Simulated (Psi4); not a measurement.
**CdH2 (SMILES [H][Cd][H]) at r2SCAN/def2-SVP (core potential, sweep point 1)**

What is the vertical electron affinity of CdH2 at r2SCAN/def2-SVP (core potential, sweep point 1)? Input form: a Python script.

The calculation is run with Psi4 1.11.

### 1 The system as given

CdH2: 3 atoms, total charge 0, spin state singlet. As SMILES, `[H][Cd][H]`. Geometry: a GFN2-xTB relaxation, a rough one for these elements and not checked as a minimum.

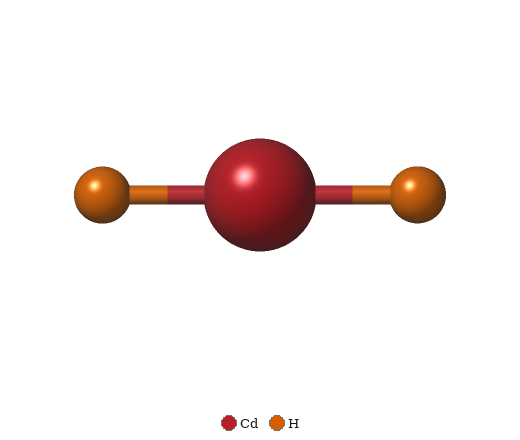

The structure, seen from a chosen angle (cadmium red, hydrogen orange).

### 2 The energy at r2SCAN/def2-SVP (core potential, sweep point 1)

Input file run.py:

```python
import psi4

psi4.set_memory('1600 MB')
psi4.set_num_threads(1)
psi4.set_output_file('run.log', False)

geom = psi4.geometry("""
0 1
Cd     0.000260     0.000150     0.000510
H     -0.017450    -0.021530     1.657160
H      0.017190     0.021380    -1.657670
symmetry c1
""")

psi4.set_options(dict(puream=True, scf_type='pk', dft_radial_points=99, dft_spherical_points=590))

energy_value = psi4.energy("r2scan/def2-SVP")
print('E =', round(energy_value, 9))
```

Run with:

```bash
$ python run.py
```

run.log:

```text
[...]
    !!!  WARNING: ECP capability is in beta. Please check occupations closely.  !!!
[...]
  Running in c1 symmetry.
[...]
  Nuclear repulsion =   12.928998111972909
[...]
  Multiplicity = 1
[...]
  Nalpha       = 11
  Nbeta        = 11
[...]
    Number of basis functions: 41
[...]
   @RKS iter   1:  -168.91736949706706   -6.64047e-01   3.87679e-03 DIIS/ADIIS
[...]
   @RKS iter   6:  -168.94307793235674   -3.73230e-08   6.48887e-07 DIIS
[...]
    Orbital Energies [Eh]
    ---------------------
    Doubly Occupied:
       1A     -4.124405     2A     -2.630723     3A     -2.630722
       4A     -2.626631     5A     -0.513561     6A     -0.482125
       7A     -0.482125     8A     -0.479001     9A     -0.479001
      10A     -0.305780    11A     -0.255182
[...]
  @RKS Final Energy:  -168.94307793235674
   => Energetics <=
    Nuclear Repulsion Energy =             12.9289981119729092
    One-Electron Energy =                -323.5330332617298268
    Two-Electron Energy =                 157.8384876188706016
    DFT Exchange-Correlation Energy =     -16.1775304014704382
    Empirical Dispersion Energy =           0.0000000000000000
    VV10 Nonlocal Energy =                  0.0000000000000000
    Total Energy =                       -168.9430779323567435
[...]
 Multipole Moments:
 ------------------------------------------------------------------------------------
     Multipole            Electronic (a.u.)      Nuclear  (a.u.)        Total (a.u.)
 ------------------------------------------------------------------------------------
 L = 1.  Multiply by 2.5417464519 to convert [e a0] to [Debye]
 Dipole X            :         -0.0018157            0.0013761           -0.0004396
 Dipole Y            :          0.0036125           -0.0023383            0.0012742
 Dipole Z            :          0.0000001            0.0000000            0.0000001
 Magnitude           :                                                    0.0013479
[...]
```

On the terminal:

```text
E = -168.943077932
```

It took 5.4 s on 1 thread of Intel Xeon Platinum 8488C (Sapphire Rapids), shared host; peak memory 0.68 GiB.

### 3 The doublet anion

Input file run.py:

```python
import psi4

psi4.set_memory(1600000000)
psi4.set_num_threads(1)
psi4.core.set_output_file('run.log', False)

mol = psi4.geometry("""
-1 2
Cd     0.000260     0.000150     0.000510
H     -0.017450    -0.021530     1.657160
H      0.017190     0.021380    -1.657670
units angstrom
symmetry c1
""")

psi4.set_options({
    'reference': 'uks',
    'puream': True,
    'scf_type': 'pk',
    'dft_radial_points': 99,
    'dft_spherical_points': 590,
    'maxiter': 150,
})

e_tot = psi4.energy('r2scan/def2-SVP', molecule=mol)
print('E =', round(e_tot, 9))
```

Run with:

```bash
$ python run.py
```

run.log:

```text
[...]
    !!!  WARNING: ECP capability is in beta. Please check occupations closely.  !!!
[...]
  Running in c1 symmetry.
[...]
  Nuclear repulsion =   12.928998111972909
[...]
  Multiplicity = 2
[...]
  Nalpha       = 12
  Nbeta        = 11
[...]
    Number of basis functions: 41
[...]
   @UKS iter   1:  -168.86863500508105   -6.15313e-01   5.05811e-03 DIIS/ADIIS
[...]
   @UKS iter   7:  -168.91758241356456   -1.73121e-08   7.73655e-07 DIIS
[...]
   @S^2 Observed:                7.552190892E-01
[...]
    Orbital Energies [Eh]
    ---------------------
    Alpha Occupied:
       1A     -3.905425     2A     -2.413011     3A     -2.410279
       4A     -2.406543     5A     -0.299554     6A     -0.263671
       7A     -0.259904     8A     -0.259717     9A     -0.258161
      10A     -0.107898    11A     -0.061729    12A      0.102030
    Alpha Virtual:
      13A      0.124963    14A      0.183118    15A      0.258310
      16A      0.262411    17A      0.489681    18A      0.489813
      19A      0.571725    20A      0.659611    21A      0.670999
      22A      0.671917    23A      0.703321    24A      0.705839
      25A      0.924897    26A      1.210238    27A      1.659700
[...]
  @UKS Final Energy:  -168.91758241356456
   => Energetics <=
    Nuclear Repulsion Energy =             12.9289981119729092
    One-Electron Energy =                -328.2338439372627477
    Two-Electron Energy =                 162.7067871420615006
    DFT Exchange-Correlation Energy =     -16.3195237303362539
    Empirical Dispersion Energy =           0.0000000000000000
    VV10 Nonlocal Energy =                  0.0000000000000000
    Total Energy =                       -168.9175824135645598
[...]
 Multipole Moments:
 ------------------------------------------------------------------------------------
     Multipole            Electronic (a.u.)      Nuclear  (a.u.)        Total (a.u.)
 ------------------------------------------------------------------------------------
 L = 1.  Multiply by 2.5417464519 to convert [e a0] to [Debye]
 Dipole X            :         -0.0018500            0.0013761           -0.0004738
 Dipole Y            :          0.0037886           -0.0023383            0.0014503
 Dipole Z            :          0.0002514            0.0000000            0.0002514
 Magnitude           :                                                    0.0015463
[...]
```

Standard output:

```text
E = -168.917582414
```

It took 7.5 s on 1 thread of Intel Xeon Platinum 8488C (Sapphire Rapids), shared host; peak memory 0.68 GiB.

### 4 Results

At r2SCAN/def2-SVP (core potential, sweep point 1):

| quantity | value |
| --- | --- |
| singlet CdH2: total energy | -168.94308 Eh |
| singlet CdH2: dipole moment | 0.00 D |
| singlet CdH2: HOMO energy | -6.94 eV |
| singlet CdH2: LUMO energy | -0.92 eV |
| singlet CdH2: HOMO–LUMO gap | 6.02 eV |
| doublet anion: total energy | -168.91758 Eh |
| doublet anion: HOMO energy (highest over α and β) | 2.78 eV |
| doublet anion: LUMO energy (lowest over α and β) | 3.40 eV |
| doublet anion: ⟨S²⟩ | 0.755 |
| vertical electron affinity (to the doublet anion) | -0.694 eV |

The anion lies 0.69 eV (16.0 kcal/mol) above the neutral: the electron isn't bound at this level, and such a value depends on the basis. Without diffuse functions anions come out too high. The HOMO (doublet anion) lies at positive energy, 2.78 eV, as semi-local functionals often give for anions; only total energies tell whether the electron is bound.
